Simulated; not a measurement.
Single-point calculation, with input and output: RaF$_{2}$

The run: single-point calculation of RaF$_{2}$ (slab, 9 atoms in the cell). Method and program: DFT, PBE, plane waves, PAW, no spin polarisation.

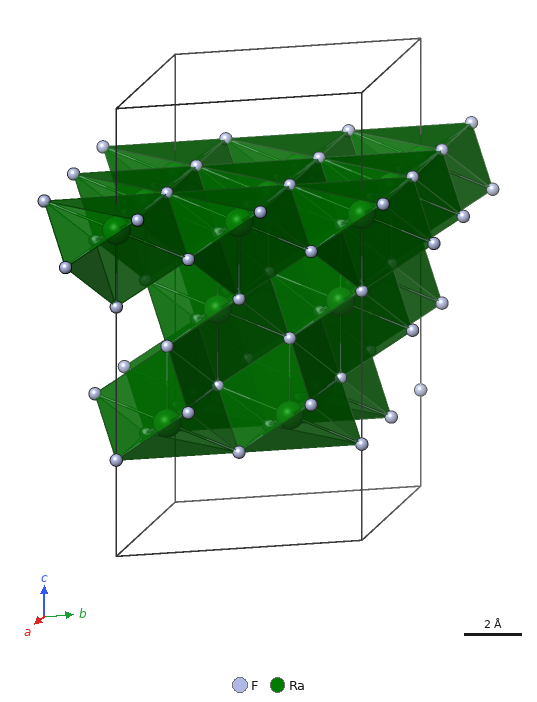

Fig. 1: The structure (polyhedral view of the 2 × 2 repeat of the cell, with the vacuum cut short, seen slightly off an axis; polyhedra are completed across the faces of the cell).

## The input
```yaml
crystal:
  lattice:
    - [4.5556714245, 0.0, 0.0]
    - [-2.2778357122, 3.9453271849, 0.0]
    - [0.0, 0.0, 24.2992253548]
  atoms:
    - { symbol: F, position: [0.0, 0.0, 0.3086518146] }
    - { symbol: Ra, position: [0.6666666667, 0.3333333333, 0.3469214517] }
    - { symbol: F, position: [0.3333333333, 0.6666666667, 0.3851910888] }
    - { symbol: F, position: [0.6666666667, 0.3333333333, 0.4617303629] }
    - { symbol: Ra, position: [0.3333333333, 0.6666666667, 0.5] }
    - { symbol: F, position: [0.0, 0.0, 0.5382696371] }
    - { symbol: F, position: [0.3333333333, 0.6666666667, 0.6148089112] }
    - { symbol: Ra, position: [0.0, 0.0, 0.6530785483] }
    - { symbol: F, position: [0.6666666667, 0.3333333333, 0.6913481854] }
basis:
  ecutwfc: 600
  ecutrho_ratio: 5
kpoints:
  mp_grid: { grid: [6, 6, 1] }
hamiltonian:
  xc: pbe
scf:
  occupations: { method: gaussian, width: 0.05 }
  n_extra_bands: 8
output:
  forces: true
  eigenvalues: true
efield:
  axis: 3
  dipole_correction: true
  ramp_width: 0.04
```

Hardware: 2 threads of Arm Neoverse V2, 24 GiB of memory available, shared host.

Command:
```bash
dft run input.yaml --threads 2 --pin off --max-ram 5632MiB --backend cpu --events-out ev --progress --plain --runs-dir out
```

## What the program printed
```
scf.n_extra_bands = 8 over 51 filled bands (N_el = 102.0): the run solves 59 bands
Engine: dft, aarch64-unknown-linux-gnu
Pseudopotentials: kind: paw
Pseudopotential: F, paw, valence charge 7, recommended cutoff 420 eV (normal), F.paw
Pseudopotential: Ra, paw, valence charge 20, recommended cutoff 540 eV (normal), Ra.paw
Functional definition: PBE
  parameter kappa = 0.804
  parameter beta = 0.06672455060314922
  exchange = pbe_x(kappa = kappa, mu = beta*pi^2/3)
  correlation = pbe_c(beta = beta)
Crystal: 9 atoms, lattice volume = 436.745 Å³
Basis set: ecut = 600 eV, 14479 PW (Γ), exchange–correlation on 90×90×450 points (8 copies of the dense FFT grid, shifted against one another)
Bands: 59, of which v1, the nominal top of the filled ones, is band 51 counted from 1 (50 counted from 0)
Symmetry: 6 space group operations
k-points: 7 of 36 (time reversal used)
Non-local potential: F, projectors of the file, l = 0: 2, l = 1: 2, l = 2: 1
Non-local potential: Ra, projectors of the file, l = 0: 3, l = 1: 3, l = 2: 3, l = 3: 3
PAW form: soft (Blöchl's): semilocal exchange-correlation on the pseudo side does not see the compensation charge
PAW one-centre angular grid: F, 110 points (default); XC on 64 Gauss nodes
PAW one-centre angular grid: Ra, 590 points (default); XC on 64 Gauss nodes
Initial density: superposition of atomic densities (neutral atoms: chi_scale 0, normalization atom)
Initial wavefunctions: pseudopotential atomic-orbital guess
Functional: x = pbe(κ = 0.804, μ = 0.2195149727645171), c = pbe(β = 0.06672455060314922)
SCF iter   1: F=—  HF=-50948.121623 eV  |F-HF|=—  |Δ(HF+E_count)|=         —  Δρ=6.72e-2  dr2=2.14e1  ethr=3.10e-3  p=0.000 e·Å  D=5.41e-14 V/Å  ΔV_dip=-0.00 eV  dr2_dipole=3.26e-9  V_vac-E_F(+/−)=8.92/8.92 eV  ⟨swp⟩=13.9  Hψ=2138  notcnv=0  defer=4
efield: sawtooth ramp at fractional position 0.9800 (placed from the atoms, in the widest stretch of the axis that holds none; the zero of the levels goes with the place), width 0.0400; the density the first Hamiltonian is built on has a dipole p = 0.000 e·Å; the dipole correction subtracts the counter field D = 5.41e-14 V/Å, which shifts the + side's vacuum level by -0.00 eV against the − side's; the planar-averaged density in the ramp window peaks in size at 1.8e-7 e/Å³
preconditioner: auto → Resta (q_TF=auto, 2.141 Å⁻¹)  ε∞=1.8  [insulator: Δε(μ)=7.865 eV  Ē_g=15.780 eV  σ=0.050 eV  W_gap=1.00  n_scr=82 (ndim 8)  ℏωp=14.4 eV  f_vac=0.501  D(μ)=0.00/eV (n_scr^D=0)  ε∞_Penn≈1.8  vacuum switching on, ρ_ref=1.8e-2 e/Å³]
SCF iter   2: F=—  HF=-50942.172288 eV  |F-HF|=—  |Δ(HF+E_count)|=    5.95e0  Δρ=3.93e-2  dr2=2.76e0  ethr=3.10e-3  p=-0.000 e·Å  D=-1.56e-5 V/Å  ΔV_dip=0.00 eV  dr2_dipole=4.90e-9  V_vac-E_F(+/−)=5.74/5.74 eV  ⟨swp⟩=4.0  Hψ=928  notcnv=0  defer=22
SCF iter   3: F=—  HF=-50941.613289 eV  |F-HF|=—  |Δ(HF+E_count)|=   5.59e-1  Δρ=1.02e-2  dr2=5.73e-1  ethr=2.71e-3  p=-0.000 e·Å  D=-4.31e-7 V/Å  ΔV_dip=0.00 eV  dr2_dipole=2.85e-9  V_vac-E_F(+/−)=5.69/5.69 eV  ⟨swp⟩=2.3  Hψ=715  notcnv=0  defer=22
SCF iter   4: F=—  HF=-50941.588867 eV  |F-HF|=—  |Δ(HF+E_count)|=   2.44e-2  Δρ=3.12e-3  dr2=2.87e-2  ethr=5.61e-4  p=0.000 e·Å  D=3.87e-5 V/Å  ΔV_dip=-0.00 eV  dr2_dipole=7.15e-9  V_vac-E_F(+/−)=4.60/4.60 eV  ⟨swp⟩=3.9  Hψ=678  notcnv=0  defer=24
SCF iter   5: F=—  HF=-50941.588336 eV  |F-HF|=—  |Δ(HF+E_count)|=   5.31e-4  Δρ=1.28e-3  dr2=5.00e-3  ethr=2.81e-5  p=0.000 e·Å  D=1.62e-5 V/Å  ΔV_dip=-0.00 eV  dr2_dipole=2.13e-9  V_vac-E_F(+/−)=4.53/4.53 eV  ⟨swp⟩=2.0  Hψ=624  notcnv=0  defer=24
SCF iter   6: F=—  HF=-50941.587924 eV  |F-HF|=—  |Δ(HF+E_count)|=   4.12e-4  Δρ=3.79e-4  dr2=5.42e-4  ethr=4.90e-6  p=-0.000 e·Å  D=-2.86e-6 V/Å  ΔV_dip=0.00 eV  dr2_dipole=1.72e-10  V_vac-E_F(+/−)=4.55/4.55 eV  ⟨swp⟩=2.0  Hψ=666  notcnv=0  defer=24
SCF iter   7: F=—  HF=-50941.587913 eV  |F-HF|=—  |Δ(HF+E_count)|=   1.10e-5  Δρ=1.16e-4  dr2=5.34e-5  ethr=5.31e-7  p=0.000 e·Å  D=2.02e-7 V/Å  ΔV_dip=-0.00 eV  dr2_dipole=1.29e-12  V_vac-E_F(+/−)=4.54/4.54 eV  ⟨swp⟩=2.1  Hψ=629  notcnv=0  defer=24
SCF iter   8: F=—  HF=-50941.587898 eV  |F-HF|=—  |Δ(HF+E_count)|=   1.47e-5  Δρ=2.78e-5  dr2=3.42e-6  ethr=5.23e-8  p=0.000 e·Å  D=1.79e-7 V/Å  ΔV_dip=-0.00 eV  dr2_dipole=4.56e-14  V_vac-E_F(+/−)=4.54/4.54 eV  ⟨swp⟩=2.1  Hψ=617  notcnv=0  defer=24
SCF iter   9: F=-50941.587898 eV  HF=-50941.587898 eV  |F-HF|=2.82e-8  |Δ(HF+E_count)|=   4.59e-8  Δρ=5.68e-6  dr2=9.13e-8  ethr=9.80e-11  p=-0.000 e·Å  D=-2.19e-7 V/Å  ΔV_dip=0.00 eV  dr2_dipole=1.10e-13  V_vac-E_F(+/−)=4.54/4.54 eV  ⟨swp⟩=18.3  Hψ=2896  notcnv=0
SCF 1 converged in 9 iterations: F = -50941.587898 eV  dr2 = 9.13e-8
  greatest PAW one-centre occupation: 0.994 electrons in one spin orbital (limit 2), on the Ra atom at site 7 (counted from 0), in its partial waves of l = 2
SCF converged after 9 iterations
Free energy (F): -50941.587898 eV
Harris-Foulkes:  -50941.587898 eV  (|F-HF|=2.82e-8)
Internal energy: -50941.587898 eV  (E = F + TS)
E sigma→0 (E₀):  -50941.587898 eV
Fermi energy:    1.007742 eV
Dipole field:    D = 0.000000 V/Å  (p = 0.000000 e·Å, saw-weighted, corrected)
Work function:   Φ+ = 4.5383 eV   Φ− = 4.5383 eV
Levels:          The Fermi level and band energies are counted from a zero that moves with the ramp; work functions are not
--- Per-component energies (eV) ---
  E_band       = -2496.309472
  E_kinetic    = 2215.097464
  E_local      = -77804.846838  (includes V_loc(G=0)·N_el)
  E_nonlocal   = 1896.047469
  E_hartree    = 37031.135615
  E_xc         = -2279.083820
  E_vxc        = -1204.287154  (∫ρ·V_xc dr)
  E_paw        = -35486.911250  (= ΣΔE_a)
  E_vpaw       = -1660.585551  (= ΣTr[D̂ρ^β])
  E_aug_tail   = 0.001147  (compensation charges beyond the density's cutoff)
  E_efield     = 0.000000  (sawtooth field / dipole correction)
  E_vefield    = 0.000000  (∫n·V_field dr)
  E_ewald      = 23486.972313
  E_smearing   = -0.000000  (= −TS)
  E_closure    = 0.000000  (closes the sum)
  Σ components = -50941.587898   (vs F -50941.587898, Δ=0.00e0)
--- Forces (eV/Å), atoms counted from 1 ---
  atom   1  F      0.00000000    -0.00000000     0.24521172
  atom   2  Ra     0.00000000     0.00000000    -0.22836793
  atom   3  F      0.00000000     0.00000000     0.08795717
  atom   4  F     -0.00000000    -0.00000000    -0.08710350
  atom   5  Ra     0.00000000    -0.00000000     0.00000902
  atom   6  F      0.00000000     0.00000000     0.08709620
  atom   7  F     -0.00000000    -0.00000000    -0.08795770
  atom   8  Ra     0.00000000    -0.00000000     0.22836432
  atom   9  F      0.00000000     0.00000000    -0.24520861
  max |Σ_I F_I| component: 6.99e-7 eV/Å
--- Band table (eV; the first three rows and the last of 7) ---
  k-point 0: bands = ["-61.1127", "-61.1127", "-61.1055", "-61.1055", "-61.1055", "-61.1055", "-61.0772", "-61.0772", "-61.0772", "-61.0772", "-60.9983", "-60.9983", "-60.9939", "-60.9939", "-60.9927", "-27.1562", "-27.1445", "-27.0700", "-21.2955", "-21.2796", "-21.1376", "-21.1327", "-20.4077", "-20.4076", "-8.9867", "-8.9286", "-8.8442", "-8.8442", "-8.7638", "-8.7623", "-8.7623", "-8.7049", "-8.7049", "-3.4462", "-3.4462", "-3.3002", "-3.0577", "-3.0577", "-3.0257", "-3.0257", "-2.8174", "-2.8004", "-2.4974", "-2.3913", "-2.3913", "-1.9922", "-1.9610", "-1.8645", "-1.8645", "-1.8577", "-1.8577", "3.7975", "4.2597", "5.0347", "5.8498", "5.8874", "6.7407", "6.9927", "7.2811"]
  k-point 1: bands = ["-61.1127", "-61.1126", "-61.1055", "-61.1055", "-61.1055", "-61.1055", "-61.0772", "-61.0772", "-61.0772", "-61.0772", "-60.9983", "-60.9983", "-60.9940", "-60.9939", "-60.9926", "-27.1409", "-27.1316", "-27.0582", "-21.3049", "-21.2947", "-21.1531", "-21.1517", "-20.4221", "-20.4220", "-9.0162", "-8.9651", "-8.9142", "-8.8586", "-8.8205", "-8.8194", "-8.7732", "-8.7551", "-8.7063", "-3.3377", "-3.2631", "-3.2211", "-3.0169", "-2.9490", "-2.9046", "-2.9016", "-2.8744", "-2.7891", "-2.5705", "-2.4213", "-2.3938", "-2.0581", "-2.0072", "-1.8586", "-1.8539", "-1.8362", "-1.8260", "4.2861", "4.6146", "5.2979", "5.8622", "6.1306", "6.6242", "6.9484", "7.0849"]
  k-point 2: bands = ["-61.1126", "-61.1126", "-61.1055", "-61.1055", "-61.1055", "-61.1055", "-61.0772", "-61.0772", "-61.0771", "-61.0771", "-60.9983", "-60.9983", "-60.9940", "-60.9939", "-60.9926", "-27.1097", "-27.1055", "-27.0347", "-21.3545", "-21.2917", "-21.1944", "-21.1843", "-20.4504", "-20.4504", "-9.1036", "-9.0476", "-9.0430", "-8.9409", "-8.9312", "-8.8635", "-8.8542", "-8.7748", "-8.6762", "-3.3380", "-3.1450", "-3.0885", "-2.9308", "-2.8547", "-2.7608", "-2.7532", "-2.6965", "-2.6504", "-2.4802", "-2.4202", "-2.3794", "-2.0413", "-2.0076", "-1.8427", "-1.8371", "-1.8107", "-1.8014", "5.2806", "5.3252", "5.4221", "5.7520", "6.7133", "6.8041", "7.0945", "7.2453"]
  k-point 6: bands = ["-61.1126", "-61.1126", "-61.1055", "-61.1055", "-61.1055", "-61.1055", "-61.0771", "-61.0771", "-61.0771", "-61.0771", "-60.9983", "-60.9983", "-60.9939", "-60.9939", "-60.9926", "-27.0858", "-27.0858", "-27.0172", "-21.3391", "-21.3391", "-21.2273", "-21.2051", "-20.4752", "-20.4751", "-9.0964", "-9.0964", "-9.0213", "-8.9958", "-8.9958", "-8.9305", "-8.8563", "-8.8563", "-8.8449", "-3.3359", "-3.0137", "-3.0136", "-2.7662", "-2.7526", "-2.7526", "-2.6619", "-2.6619", "-2.5656", "-2.3620", "-2.3155", "-2.3154", "-1.9529", "-1.9529", "-1.8728", "-1.8728", "-1.8235", "-1.8178", "5.5036", "5.5036", "6.1852", "6.1894", "6.5226", "6.5226", "7.5124", "7.5439"]
```

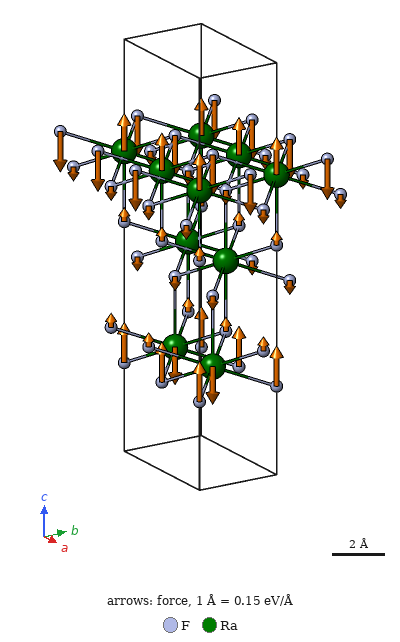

Fig. 2: Forces on the atoms as orange arrows (ball-and-stick view of the 2 × 1 repeat of the cell, with the vacuum cut short, seen slightly off an axis; bonded neighbours outside the cell are drawn too). The largest act on F1, F9 (0.25 eV/Å); Ra2, Ra8 (0.23 eV/Å); F3, F4, F6, F7 (0.09 eV/Å). Atoms are counted from 1 in the order of the input and aren't labelled in the picture. The geometry is not a stationary point of this energy.

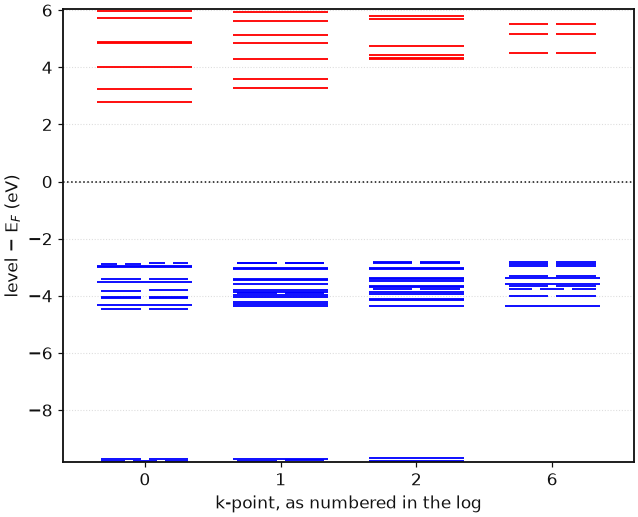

Fig. 3: Kohn–Sham levels near the Fermi level (dotted) at the few k-points that the log prints; levels within 0.02 eV of each other stand side by side. Among these points the highest filled and lowest empty levels are 5.60 eV apart; the gap on the full mesh, 5.58 eV, has an edge at a point that isn't printed.

## Results in brief

- outcome: converged
- electrons treated: 102
- free energy: −50941.5879 eV
- Fermi energy: 1.008 eV
- gap on the k-point mesh: 5.58 eV
- largest force (length of the vector): 0.245 eV/Å
- wall time: 17 s (CPU time 34 s)
- peak memory: 1.6 GiB

## Remarks

Settings noted for this run: scf.n_extra_bands set to 8. Spin–orbit coupling is left out, which matters for Ra.
